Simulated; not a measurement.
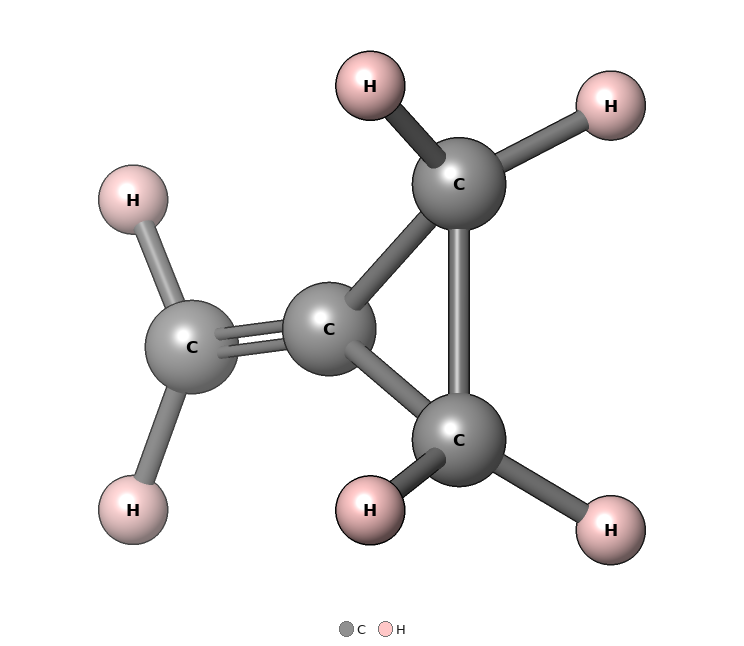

Orthographic view. Depth is shown by fading: the farther an atom, the more it takes the colour of the background. The geometry was computed by an optimisation with PBE0-D4/def2-TZVP.

> Write the InChI string.

InChI=1S/C4H6/c1-4-2-3-4/h1-3H2

Timing: the PBE0-D4/def2-TZVP relaxation behind this (10 atoms in its input) took 10 s on 4 threads of Arm Neoverse V1. The host was shared, and the program was a development build.
